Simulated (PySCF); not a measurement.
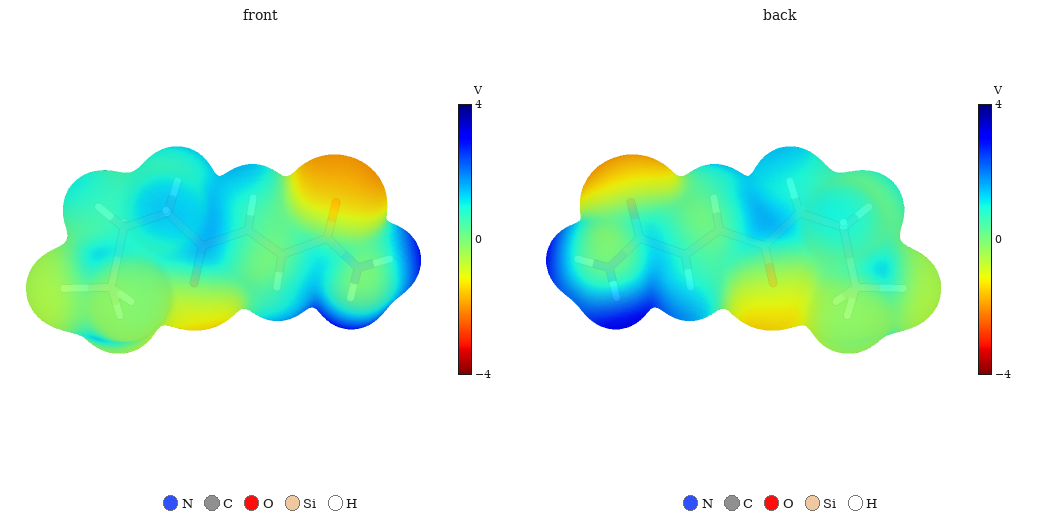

Figure. C6H11NO2Si (SMILES NC(=O)/C=C/C(=O)CC[SiH3]). The electrostatic potential painted on the density surface at 0.004 e/bohr³, seen from the front and from behind; red is negative and blue positive.

Geometry: GFN2-xTB.

Theory: PySCF, PBE0/pcSseg-1, SCF density, gas phase, non-relativistic.

Input file:

```
{"job": {"kind": "nmr", "xc": "PBE0", "basis": "pcSseg-1"}, "charge": 0, "multiplicity": 1}
N      4.351222    -0.962703     0.367850
C      3.469679     0.063384     0.293694
O      3.815462     1.224966     0.322773
C      2.051310    -0.364887     0.175346
C      1.058796     0.525185     0.121066
C     -0.354384     0.117515    -0.005914
O     -0.699547    -1.043645     0.065537
C     -1.345242     1.227042    -0.203604
C     -2.671327     0.696021    -0.726219
Si    -3.268475    -0.873364     0.192325
H      5.331569    -0.752247     0.455557
H      4.063095    -1.924118     0.349409
H      1.834731    -1.423485     0.130681
H      1.286097     1.581390     0.160797
H     -1.486858     1.689841     0.779456
H     -0.916307     1.990746    -0.858689
H     -3.419054     1.484726    -0.654568
H     -2.562366     0.465003    -1.786538
H     -2.988904    -2.100468    -0.540037
H     -4.737593    -0.732510     0.240170
H     -2.820826    -0.871449     1.584545
```

Command:

```sh
OMP_NUM_THREADS=1 python probes_run.py task.json out
```

Question: Describe the electrostatic potential map.

Answer: The most negative region (about −1.9 V) lies over O3, the most positive (about +3.1 V) over H12. O3 is a likely acceptor of a hydrogen bond.

Time and hardware: the PBE0/pcSseg-1 NMR shielding run behind this (21 atoms in its input) took 60 s (wall time) on one thread of Arm Neoverse V2, with a peak memory of 1.1 GiB. The host was shared with other jobs, which can slow a run.
